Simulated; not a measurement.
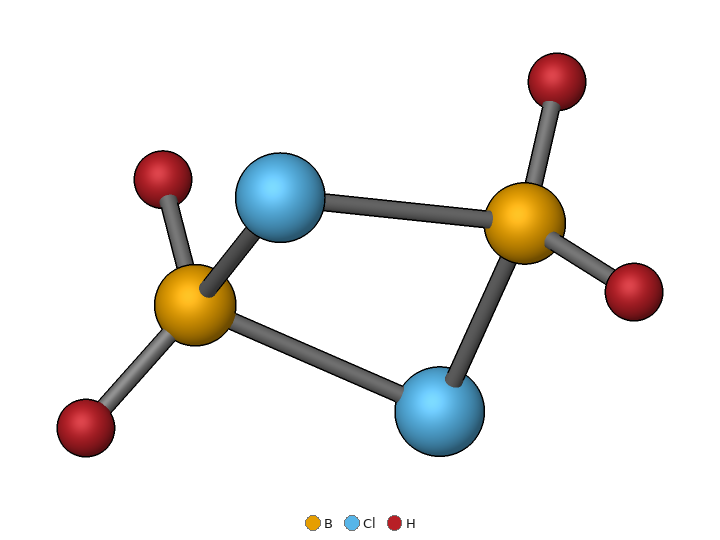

Harmonic vibrations computed with RKS PBE0-D4/def2-TZVP at a stationary point of the same level.

> Minimum or transition state?

A minimum: no imaginary frequency, and the lowest mode lies at 100 cm⁻¹.

> List the wavenumbers.

18 modes: 100, 284, 392, 512, 534, 579, 756, 784, 834, 846, 1001, 1089, 1154, 1166, 2612, 2617, 2726, 2728 cm⁻¹.

Time and hardware: the PBE0-D4/def2-TZVP vibrational analysis behind this (8 atoms in its input) took 63 s of wall time on 2 threads of AMD EPYC 7R13. The host was shared, and the program was a development build.
